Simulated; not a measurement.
# Ca4SiSe2: what a guessed cell relaxes into

Aim: relax a trial structure of Ca4SiSe2 and see where it ends.

Computed with an electronic-structure code (DFT PBE, scalar-relativistic, plane waves, PAW, unless a step's input says otherwise).

**1. The starting structure**

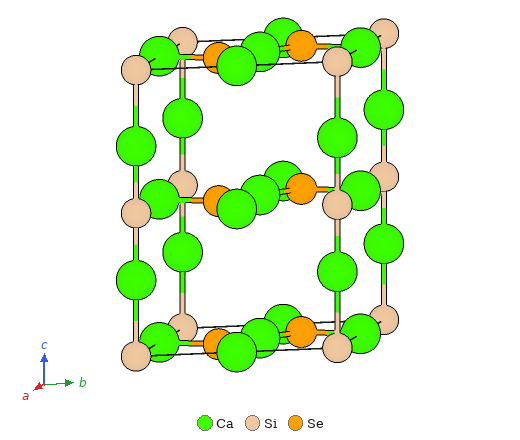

The starting structure, seen slightly off an axis (calcium green, silicon light orange, selenium orange). Atoms on the faces are drawn again on the opposite ones.

Coordinates:

```cif
data_structure
_symmetry_space_group_name_H-M 'P6/mmm'
_symmetry_Int_Tables_number 191
_cell_length_a 7.0337
_cell_length_b 7.0337
_cell_length_c 9.6395
_cell_angle_alpha 90.000
_cell_angle_beta 90.000
_cell_angle_gamma 120.000
_cell_volume 413.00
loop_
_atom_site_label
_atom_site_type_symbol
_atom_site_symmetry_multiplicity
_atom_site_Wyckoff_symbol
_atom_site_fract_x
_atom_site_fract_y
_atom_site_fract_z
_atom_site_occupancy
Ca1 Ca 3 f 0.50000 0.00000 0.00000 1
Ca2 Ca 2 e 0.00000 0.00000 0.26592 1
Ca3 Ca 3 g 0.50000 0.00000 0.50000 1
Si1 Si 1 b 0.00000 0.00000 0.50000 1
Si2 Si 1 a 0.00000 0.00000 0.00000 1
Se1 Se 2 d 0.33333 0.66667 0.50000 1
Se2 Se 2 c 0.33333 0.66667 0.00000 1
```

The cell is invented: random cell by space group and Wyckoff sites (P6/mmm, No. 191). Its size is a rough estimate.

**2. The guess as it stands, on a coarse mesh**

Contents of input.yaml:

```yaml
crystal:
  lattice:
    - [7.03367994, 0.0, 0.0]
    - [-3.51683997, 6.09134551, 0.0]
    - [0.0, 0.0, 9.63945792]
  atoms:
    - { symbol: Ca, position: [0.5, 0.0, 0.0] }
    - { symbol: Ca, position: [0.0, 0.5, 0.0] }
    - { symbol: Ca, position: [0.5, 0.5, 0.0] }
    - { symbol: Ca, position: [0.0, 0.0, 0.26591804] }
    - { symbol: Ca, position: [0.0, 0.0, 0.73408196] }
    - { symbol: Ca, position: [0.5, 0.0, 0.5] }
    - { symbol: Ca, position: [0.0, 0.5, 0.5] }
    - { symbol: Ca, position: [0.5, 0.5, 0.5] }
    - { symbol: Si, position: [0.0, 0.0, 0.5] }
    - { symbol: Si, position: [0.0, 0.0, 0.0] }
    - { symbol: Se, position: [0.33333333, 0.66666667, 0.5] }
    - { symbol: Se, position: [0.66666667, 0.33333333, 0.5] }
    - { symbol: Se, position: [0.33333333, 0.66666667, 0.0] }
    - { symbol: Se, position: [0.66666667, 0.33333333, 0.0] }
basis:
  ecutwfc: 420
kpoints:
  mp_grid: { grid: [3, 3, 2] }
hamiltonian:
  xc: pbe
scf:
  occupations: { method: gaussian, width: 0.1 }
  lower_state_search: "off"
output:
  forces: true
  stress: true
  eigenvalues: true
```

Launch:

```
dft run input.yaml --threads 1 --pin off --max-ram 2560MiB --backend cpu --events-out ev --progress --plain --runs-dir out
```

Log, cut to the lines that bear on the results:

```text
Warning: RAYON_NUM_THREADS=1 ignored (pool sized by the plan → 1); use --threads N
[...]
Pseudopotentials: kind: paw
Pseudopotential: Ca, paw, valence charge 10, recommended cutoff 420 eV (normal), Ca.paw
Pseudopotential: Si, paw, valence charge 4, recommended cutoff 420 eV (normal), Si.paw
Pseudopotential: Se, paw, valence charge 16, recommended cutoff 420 eV (normal), Se.paw
Functional definition: PBE
[...]
Crystal: 14 atoms, lattice volume = 412.998 Å³
Basis set: ecut = 420 eV, 8103 PW (Γ), exchange–correlation on 96×96×144 points (8 copies of the dense FFT grid, shifted against one another)
Bands: 92, of which v1, the nominal top of the filled ones, is band 76 counted from 1 (75 counted from 0)
Symmetry: 24 space group operations
Space group: P6/mmm (ITA 191), of the structure as read, at distance tolerance 7.4e-5 Å
k-points: 6 of 18
[...]
SCF iter   1: F=—  HF=-37651.745585 eV  |F-HF|=—  |Δ(HF+E_count)|=         —  Δρ=8.39e-3  dr2=3.92e-1  ethr=1.77e-3  ⟨swp⟩=12.8  Hψ=2988  notcnv=0
[...]
SCF iter   9: F=-37651.674420 eV  HF=-37651.674420 eV  |F-HF|=8.96e-9  |Δ(HF+E_count)|=   4.64e-8  Δρ=2.06e-6  dr2=2.36e-8  ethr=6.58e-11  ⟨swp⟩=12.3  Hψ=2271  notcnv=0
[...]
SCF converged after 9 iterations
Free energy (F): -37651.674420 eV
[...]
E sigma→0 (E₀):  -37651.659542 eV
Entropy (-TS):   -0.029755 eV (-2.125 meV/atom)
Fermi energy:    6.841492 eV
[...]
--- Forces (eV/Å), atoms counted from 1 ---
  atom   1  Ca    -0.00000000    -0.00000000     0.00000000
  atom   2  Ca     0.00000000     0.00000000     0.00000000
  atom   3  Ca     0.00000000     0.00000000     0.00000000
  atom   4  Ca     0.00000000     0.00000000    -3.65246133
  atom   5  Ca     0.00000000     0.00000000     3.65246133
  atom   6  Ca     0.00000000     0.00000000     0.00000000
  atom   7  Ca     0.00000000     0.00000000     0.00000000
  atom   8  Ca     0.00000000     0.00000000     0.00000000
[...]
--- Stress (GPa, compression-positive) ---
       57.228974       0.000000       0.000000
        0.000000      57.228974       0.000000
        0.000000       0.000000      12.133460
  P = ⅓ Tr σ = 42.1971 GPa (421.971 kbar)
--- Band table (eV; the first three rows and the last of 6) ---
[...]
```

Wall time 17 s (1 thread of Arm Neoverse V1, shared host); peak memory 0.71 GiB.

From the probe: pressure 42.2 GPa, largest force 3.65 eV/Å, gap on this mesh none (metal). A cheap, loose relaxation comes first.

**3. Rough relaxation on the coarse mesh**

Edit input.yaml of step 2 so:

```diff
@@ -33 +33,6 @@
   eigenvalues: true
+relax:
+  adjacent_minimum: "off"
+  f_tol: 0.04
+  max_steps: 70
+  cell: { stress_tol: 0.4 }
```

Launch:

```
dft run input.yaml --threads 1 --pin off --max-ram 2560MiB --backend cpu --events-out ev --progress --plain --runs-dir out
```

Log:

```text
Warning: RAYON_NUM_THREADS=1 ignored (pool sized by the plan → 1); use --threads N
Engine: dft, aarch64-unknown-linux-gnu
[... 5 set-up lines as earlier in the session ...]
  parameter kappa = 0.804
  parameter beta = 0.06672455060314922
  exchange = pbe_x(kappa = kappa, mu = beta*pi^2/3)
  correlation = pbe_c(beta = beta)
Crystal: 14 atoms, lattice volume = 412.998 Å³
Basis set: ecut = 420 eV, 8103 PW (Γ), exchange–correlation on 96×96×144 points (8 copies of the dense FFT grid, shifted against one another)
Bands: 92, of which v1, the nominal top of the filled ones, is band 76 counted from 1 (75 counted from 0)
[... 2 set-up lines as earlier in the session ...]
k-points: 6 of 18
Non-local potential: Ca, projectors of the file, l = 0: 3, l = 1: 2, l = 2: 2
Non-local potential: Si, projectors of the file, l = 0: 2, l = 1: 2, l = 2: 2
Non-local potential: Se, projectors of the file, l = 0: 2, l = 1: 2, l = 2: 3, l = 3: 1
PAW form: soft (Blöchl's): semilocal exchange-correlation on the pseudo side does not see the compensation charge
PAW one-centre angular grid: Ca, 110 points (default); XC on 64 Gauss nodes
PAW one-centre angular grid: Si, 110 points (default); XC on 64 Gauss nodes
PAW one-centre angular grid: Se, 590 points (default); XC on 64 Gauss nodes
Initial density: superposition of atomic densities (neutral atoms: chi_scale 0, normalization atom), corrected by the library's trained network
Initial wavefunctions: pseudopotential atomic-orbital guess
Functional: x = pbe(κ = 0.804, μ = 0.2195149727645171), c = pbe(β = 0.06672455060314922)
SCF iter   1: F=—  HF=-37651.745433 eV  |F-HF|=—  |Δ(HF+E_count)|=         —  Δρ=8.39e-3  dr2=3.92e-1  ethr=1.77e-3  ⟨swp⟩=12.8  Hψ=2987  notcnv=0
preconditioner: auto → LDOS  [insulator: Δε(μ)=0.188 eV  Ē_g=5.727 eV  σ=0.100 eV  W_gap=0.70  n_scr=96 (ndim 8)  ℏωp=12.2 eV  f_vac=0.070  D(μ)=4.69/eV (n_scr^D=22)  ε∞_Penn≈5.6  β→1.0]
SCF iter   2: F=—  HF=-37651.695455 eV  |F-HF|=—  |Δ(HF+E_count)|=   5.00e-2  Δρ=3.34e-3  dr2=8.07e-2  ethr=2.58e-4  ⟨swp⟩=2.0  Hψ=955  notcnv=0  defer=52
SCF iter   3: F=—  HF=-37651.676453 eV  |F-HF|=—  |Δ(HF+E_count)|=   1.90e-2  Δρ=9.70e-4  dr2=1.13e-2  ethr=5.31e-5  ⟨swp⟩=2.0  Hψ=985  notcnv=0  defer=52
SCF iter   4: F=—  HF=-37651.674517 eV  |F-HF|=—  |Δ(HF+E_count)|=   1.94e-3  Δρ=4.20e-4  dr2=1.67e-3  ethr=7.43e-6  ⟨swp⟩=2.0  Hψ=956  notcnv=0  defer=52
SCF iter   5: F=—  HF=-37651.673980 eV  |F-HF|=—  |Δ(HF+E_count)|=   5.37e-4  Δρ=1.58e-4  dr2=2.37e-4  ethr=1.10e-6  ⟨swp⟩=2.0  Hψ=953  notcnv=0  defer=52
SCF iter   6: F=—  HF=-37651.673955 eV  |F-HF|=—  |Δ(HF+E_count)|=   2.43e-5  Δρ=5.56e-5  dr2=2.23e-5  ethr=1.56e-7  ⟨swp⟩=2.0  Hψ=752  notcnv=0  defer=52
SCF iter   7: F=—  HF=-37651.674420 eV  |F-HF|=—  |Δ(HF+E_count)|=   4.64e-4  Δρ=2.18e-5  dr2=3.32e-6  ethr=1.46e-8  ⟨swp⟩=2.0  Hψ=984  notcnv=0  defer=52
SCF iter   8: F=—  HF=-37651.674420 eV  |F-HF|=—  |Δ(HF+E_count)|=   3.13e-7  Δρ=7.26e-6  dr2=2.76e-7  ethr=2.18e-9  ⟨swp⟩=2.0  Hψ=751  notcnv=0  defer=52
SCF iter   9: F=-37651.674420 eV  HF=-37651.674420 eV  |F-HF|=9.27e-9  |Δ(HF+E_count)|=   4.69e-8  Δρ=2.06e-6  dr2=2.37e-8  ethr=6.58e-11  ⟨swp⟩=12.5  Hψ=2674  notcnv=0
SCF 1 converged in 9 iterations: F = -37651.674420 eV  dr2 = 2.37e-8
relax step   1: F+E_penalty+E_count = -37651.67441956 eV  Δ(F+E_penalty+E_count) = +0.000e0 eV  max|allowed force component| = 3.652e0 eV/Å  Δτ_max = 0.0000 Å  P = +42.197 GPa  Ω = 412.998 Å³  (9 SCF iters, dr2 threshold 1.00e-7 eV, accepted)
[... from here on, the SCF cycles and remarks between the steps are left out ...]
relax step   2: F+E_penalty+E_count = -37664.70146653 eV  Δ(F+E_penalty+E_count) = -1.303e1 eV  max|allowed force component| = 2.244e0 eV/Å  Δτ_max = 0.0524 Å  P = +29.614 GPa  Ω = 458.945 Å³  energy of the carried Pulay correction = -4.434e-3 eV  (7 SCF iters, dr2 threshold 1.40e-6 eV, accepted)
relax step   3: F+E_penalty+E_count = -37674.13275589 eV  Δ(F+E_penalty+E_count) = -9.431e0 eV  max|allowed force component| = 1.305e0 eV/Å  Δτ_max = 0.0406 Å  P = +19.608 GPa  Ω = 510.320 Å³  energy of the carried Pulay correction = -8.873e-3 eV  (8 SCF iters, dr2 threshold 1.40e-6 eV, accepted)
relax step   4: F+E_penalty+E_count = -37680.52192156 eV  Δ(F+E_penalty+E_count) = -6.389e0 eV  max|allowed force component| = 5.306e-1 eV/Å  Δτ_max = 0.0330 Å  P = +12.036 GPa  Ω = 567.446 Å³  energy of the carried Pulay correction = -1.327e-2 eV  (9 SCF iters, dr2 threshold 1.40e-6 eV, accepted)
relax step   5: F+E_penalty+E_count = -37684.47639298 eV  Δ(F+E_penalty+E_count) = -3.954e0 eV  max|allowed force component| = 2.260e-1 eV/Å  Δτ_max = 0.0139 Å  P = +6.355 GPa  Ω = 631.672 Å³  energy of the carried Pulay correction = -1.765e-2 eV  (9 SCF iters, dr2 threshold 1.40e-6 eV, accepted)
relax step   6: F+E_penalty+E_count = -37686.39422128 eV  Δ(F+E_penalty+E_count) = -1.918e0 eV  max|allowed force component| = 7.403e-2 eV/Å  Δτ_max = 0.0081 Å  P = +1.860 GPa  Ω = 705.724 Å³  energy of the carried Pulay correction = -2.211e-2 eV  (9 SCF iters, dr2 threshold 1.40e-6 eV, accepted)
relax step   7: F+E_penalty+E_count = -37686.61596372 eV  Δ(F+E_penalty+E_count) = -2.217e-1 eV  max|allowed force component| = 1.791e-2 eV/Å  Δτ_max = 0.0040 Å  P = +0.103 GPa  Ω = 742.457 Å³  energy of the carried Pulay correction = -2.411e-2 eV  (7 SCF iters, dr2 threshold 1.40e-6 eV, accepted)
relax step   8: F+E_penalty+E_count = -37687.45528063 eV  Δ(F+E_penalty+E_count) = -8.393e-1 eV  max|allowed force component| = 1.771e-2 eV/Å  Δτ_max = 0.0000 Å  P = +1.665 GPa  Ω = 742.457 Å³  stress off target by 2.10e0 GPa  SCF on the basis re-selected at this cell (its energy is not comparable with the rows above)  (8 SCF iters)
relax step   9: F+E_penalty+E_count = -37687.71989736 eV  Δ(F+E_penalty+E_count) = -2.646e-1 eV  max|allowed force component| = 1.974e-3 eV/Å  Δτ_max = 0.0017 Å  P = +0.629 GPa  Ω = 779.187 Å³  energy of the carried Pulay correction = -1.214e-3 eV  (6 SCF iters, dr2 threshold 1.40e-6 eV, accepted)
relax step  10: F+E_penalty+E_count = -37687.77233163 eV  Δ(F+E_penalty+E_count) = -5.243e-2 eV  max|allowed force component| = 1.005e-4 eV/Å  Δτ_max = 0.0002 Å  P = +0.003 GPa  Ω = 807.140 Å³  energy of the carried Pulay correction = -2.325e-3 eV  (6 SCF iters, dr2 threshold 1.40e-6 eV, accepted)
relax step  11: F+E_penalty+E_count = -37687.77428512 eV  Δ(F+E_penalty+E_count) = -1.953e-3 eV  max|allowed force component| = 1.716e-4 eV/Å  Δτ_max = 0.0000 Å  P = +0.001 GPa  Ω = 807.140 Å³  stress off target by 1.17e-2 GPa  SCF on the basis re-selected at this cell (its energy is not comparable with the rows above)  (9 SCF iters)
basis re-selected at this cell: Δ(F+E_penalty+E_count) = -1.953e-3 eV, ΔP = -0.002 GPa vs the last step (what re-selecting the basis moved, of the pressure what is left beyond the Pulay correction that the steps carried, after the strain that the cell walked since its last selection, with what the two solves' SCF thresholds leave and, on support functions, any second-order correction that the steps lacked; it is no measure of the basis error at this ecutwfc). The dense FFT grid was sized anew with the basis: this SCF ran on 64×64×75 points, the steps before it on 60×60×75, so part of this shift can come from that change (see relax.cell in the input reference). This SCF's stress stands 1.17e-2 GPa from its target on what of the cell is left free (relax.cell.stress_tol is 4.00e-1 GPa) and its largest allowed force component is 1.72e-4 eV/Å (relax.f_tol is 4.00e-2 eV/Å): within both
SCF converged after 9 iterations
Free energy (F): -37687.774285 eV
Harris-Foulkes:  -37687.774285 eV  (|F-HF|=2.26e-10)
Internal energy: -37687.744663 eV  (E = F + TS)
E sigma→0 (E₀):  -37687.759474 eV
Entropy (-TS):   -0.029622 eV (-2.116 meV/atom)
Fermi energy:    2.247018 eV
--- Per-component energies (eV) ---
  E_band       = -3555.231290
  E_kinetic    = 2764.378258
  E_local      = -24589.005679  (includes V_loc(G=0)·N_el)
  E_nonlocal   = -1827.112828
  E_hartree    = 10787.859125
  E_xc         = -1615.913562
  E_vxc        = -1842.704511  (∫ρ·V_xc dr)
  E_paw        = -15532.031170  (= ΣΔE_a)
  E_vpaw       = 363.497348  (= ΣTr[D̂ρ^β])
  E_aug_tail   = -0.002386  (compensation charges beyond the density's cutoff)
  E_ewald      = -7675.916421
  E_smearing   = -0.029622  (= −TS)
  E_closure    = -0.000000  (closes the sum)
  Σ components = -37687.774285   (vs F -37687.774285, Δ=0.00e0)
--- Forces (eV/Å), atoms counted from 1 ---
  atom   1  Ca     0.00000000     0.00000000     0.00000000
  atom   2  Ca     0.00000000     0.00000000     0.00000000
  atom   3  Ca     0.00000000    -0.00000000     0.00000000
  atom   4  Ca     0.00000000    -0.00000000    -0.00017157
  atom   5  Ca     0.00000000     0.00000000     0.00017157
  atom   6  Ca    -0.00000000     0.00000000     0.00000000
  atom   7  Ca     0.00000000     0.00000000     0.00000000
  atom   8  Ca    -0.00000000    -0.00000000     0.00000000
  atom   9  Si     0.00000000     0.00000000     0.00000000
  atom  10  Si     0.00000000     0.00000000     0.00000000
  atom  11  Se     0.00000000     0.00000000     0.00000000
  atom  12  Se     0.00000000    -0.00000000    -0.00000000
  atom  13  Se     0.00000000     0.00000000     0.00000000
  atom  14  Se     0.00000000    -0.00000000    -0.00000000
  max |Σ_I F_I| component: 6.73e-29 eV/Å
--- Stress (GPa, compression-positive) ---
        0.007700       0.000000       0.000000
        0.000000       0.007700      -0.000000
        0.000000      -0.000000      -0.011673
  P = ⅓ Tr σ = 0.0012 GPa (0.012 kbar)
--- Band table (eV; the first three rows and the last of 6) ---
  k-point 0: bands = ["-45.0748", "-45.0748", "-45.0746", "-45.0746", "-45.0709", "-45.0709", "-45.0708", "-45.0708", "-45.0706", "-45.0706", "-45.0706", "-45.0706", "-45.0699", "-45.0699", "-45.0699", "-45.0699", "-45.0699", "-45.0699", "-45.0699", "-45.0699", "-40.1870", "-40.1870", "-40.1854", "-40.1854", "-40.1854", "-40.1854", "-39.6833", "-39.6832", "-21.3069", "-21.3061", "-21.3044", "-21.3044", "-21.3037", "-21.3037", "-21.2234", "-21.2234", "-21.2234", "-21.2234", "-21.2167", "-21.2167", "-21.1505", "-21.1504", "-21.0817", "-21.0817", "-21.0816", "-21.0816", "-20.7616", "-20.7616", "-20.7615", "-20.7615", "-20.5612", "-20.5561", "-10.6647", "-10.6558", "-10.2158", "-10.2073", "-4.0780", "-3.6533", "-1.5968", "-1.5968", "-1.5499", "-1.5499", "-0.6466", "-0.4961", "-0.4032", "-0.4032", "-0.3711", "-0.3469", "-0.3469", "-0.0338", "0.6073", "1.5493", "1.8716", "1.8716", "1.9337", "1.9337", "2.3543", "2.9645", "2.9645", "3.0006", "3.2618", "3.2618", "3.3301", "3.8003", "3.8003", "3.8324", "3.8522", "3.8522", "3.9607", "3.9607", "3.9927", "3.9927"]
[... 3 lines left out ...]
--- Relaxed structure (9 steps of the walk, 9 accepted, 2 SCFs on fresh bases) ---
  F+E_penalty+E_count = -37687.77428512 eV   max|allowed force component| = 1.716e-4 eV/Å   (the final SCF, on the basis selected at the relaxed cell)
  cell:  # Å, volume = 807.1403 Å³
    - [9.161864141586326, -1.212687812261394e-34, 0.0]
    - [-4.580932070793163, 7.934407092635467, 0.0]
    - [0.0, 0.0, 11.10326446511832]
  atoms:
    - { symbol: Ca, position: [0.5, 9.20787058054128e-35, 5.1417339332139157e-20] }
    - { symbol: Ca, position: [-2.7755575615628914e-17, 0.49999999999999994, 5.1417339332139157e-20] }
    - { symbol: Ca, position: [0.5, 0.49999999999999994, 5.1417339332139157e-20] }
    - { symbol: Ca, position: [-4.911088266778948e-35, -2.3852053954512314e-35, 0.25000190963099606] }
    - { symbol: Ca, position: [-5.798429097783252e-35, 9.741518475920523e-36, 0.7499980903690039] }
    - { symbol: Ca, position: [0.5, -8.90631063194702e-35, 0.5] }
    - { symbol: Ca, position: [-2.7755575615628914e-17, 0.49999999999999994, 0.5] }
    - { symbol: Ca, position: [0.5, 0.49999999999999994, 0.5] }
    - { symbol: Si, position: [-7.098125559762942e-35, -1.6359369907528521e-35, 0.5] }
    - { symbol: Si, position: [-6.445348794379514e-35, -1.1254464293100005e-35, 5.1417339332139157e-20] }
    - { symbol: Se, position: [0.33333333333333326, 0.6666666666666665, 0.5] }
    - { symbol: Se, position: [0.6666666666666665, 0.33333333333333326, 0.5] }
    - { symbol: Se, position: [0.33333333333333326, 0.6666666666666665, 5.1417339332139157e-20] }
    - { symbol: Se, position: [0.6666666666666665, 0.33333333333333326, 5.1417339332139157e-20] }
```

Wall time 4.8 min (1 thread of Arm Neoverse V1, shared host); peak memory 1.1 GiB.

Step by step:

| step | E - E(step 1) (eV/cell) | largest force component (eV/Å) | pressure (GPa) | volume (Å³) |
| --- | --- | --- | --- | --- |
| 1 | 0.0000 | 3.6525 | 42.20 | 413.00 |
| 2 | -13.0270 | 2.2445 | 29.61 | 458.94 |
| 3 | -22.4583 | 1.3049 | 19.61 | 510.32 |
| 4 | -28.8475 | 0.5306 | 12.04 | 567.45 |
| 5 | -32.8020 | 0.2260 | 6.36 | 631.67 |
| 6 | -34.7198 | 0.0740 | 1.86 | 705.72 |
| 7 | -34.9415 | 0.0179 | 0.10 | 742.46 |
| 8 | -35.7809 | 0.0177 | 1.66 | 742.46 |
| 9 | -36.0455 | 0.0020 | 0.63 | 779.19 |
| 10 | -36.0979 | 0.0001 | 0.00 | 807.14 |
| 11 | -36.0999 | 0.0002 | 0.00 | 807.14 |

Step 1 is the start. Steps 8, 11 each repeat the geometry before them on a plane-wave basis chosen anew, so the energy can jump there without any move.

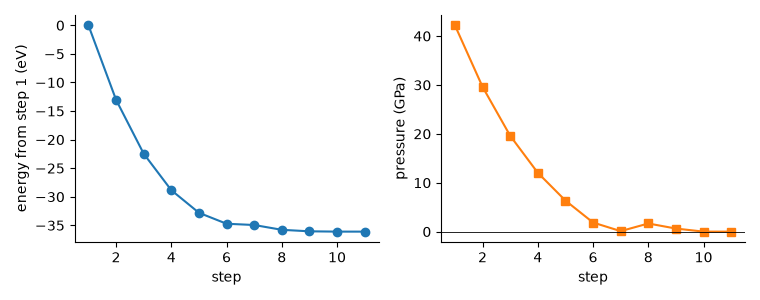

Energy and pressure along the relaxation.

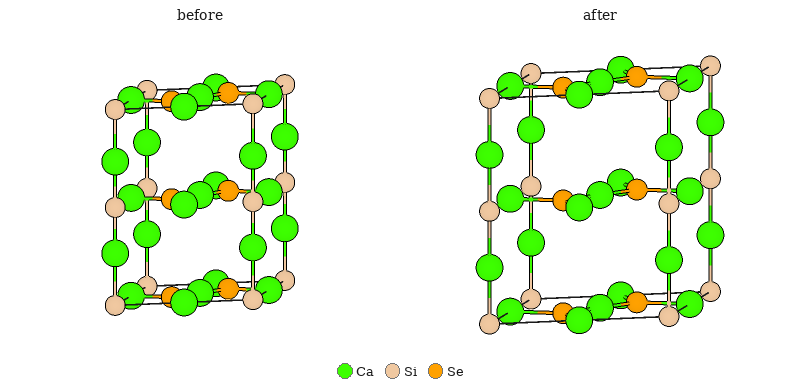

Before and after, at one scale.

|  | before | after | change |
| --- | --- | --- | --- |
| a (Å) | 7.034 | 9.162 | +30.3 % |
| b (Å) | 7.034 | 9.162 | +30.3 % |
| c (Å) | 9.639 | 11.103 | +15.2 % |
| volume (Å³/atom) | 29.50 | 57.65 | +95.4 % |
| shortest distance (Å) | 2.030 | 2.645 | +30.3 % |
| space group (0.01 Å) | P6/mmm | P6/mmm | same |

Forces and stress were held to the start's 24 operations: a distortion of lower symmetry was not tested.

[end of part 1 of 2]
